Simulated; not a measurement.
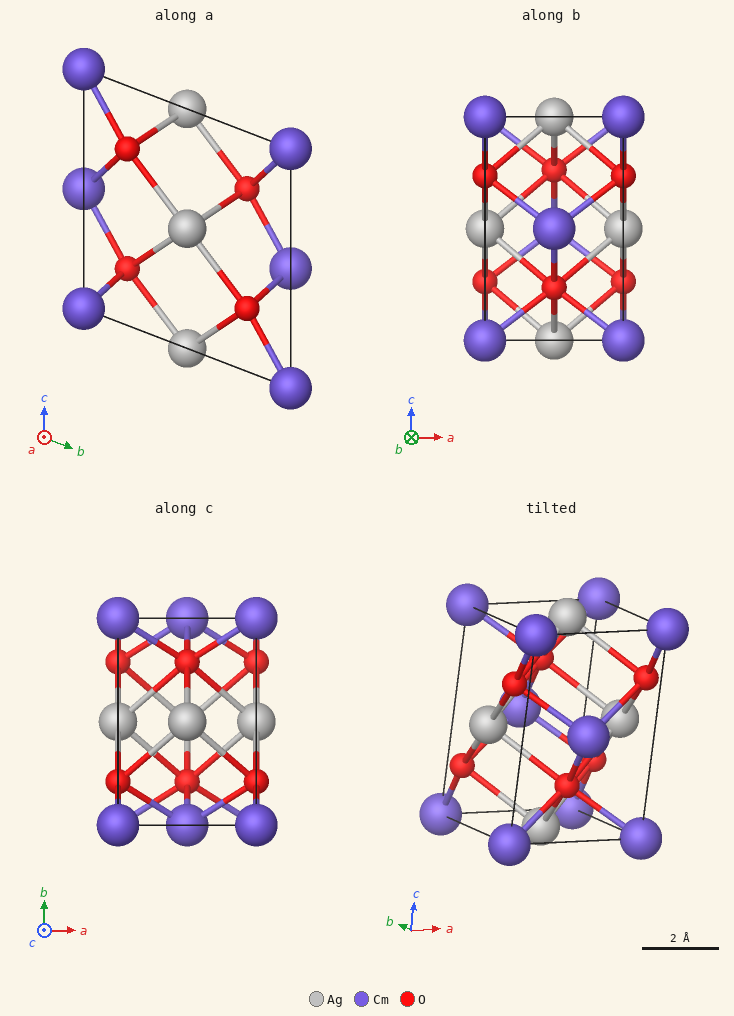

The structure above is drawn in ball-and-stick style and viewed along the a axis, along the b axis, along the c axis and slightly off an axis. Atoms at the boundary of the unit cell (the box) are drawn once for each face, edge or corner they touch.

Lattice parameters: a = 3.644 Å, b = 5.838 Å, c = 6.306 Å, α = 111.06°, β = 90.00°, γ = 90.00°. Put a along x and b in the xy plane.

Q: Put the structure into a POSCAR file, with free fractional coordinates to two decimals.

A:
```
Ag Cm O
1.0
     3.644    0.000    0.000
     0.000    5.838    0.000
     0.000   -2.266    5.885
Ag Cm O
2 2 4
Direct
  0.00 0.50 0.50
  0.50 0.50 0.00
  0.00 0.00 0.00
  0.50 0.00 0.50
  0.00 0.79 0.26
  0.00 0.21 0.74
  0.50 0.79 0.76
  0.50 0.21 0.24
```

The model was built from a structure type filled with these elements by a generator (whether the compound takes this form wasn't checked). Earlier steps of the study may have refined or changed the cell and positions. It was set up as input for a calculation with the program.

Run time: the run behind this (8 atoms in its input, 2 SCF iterations) was stopped at its time limit after 2.9 min of wall time on 2 threads of Arm Neoverse V1, with a peak memory of 2.6 GiB. The host was shared with other jobs. The program was a development build.
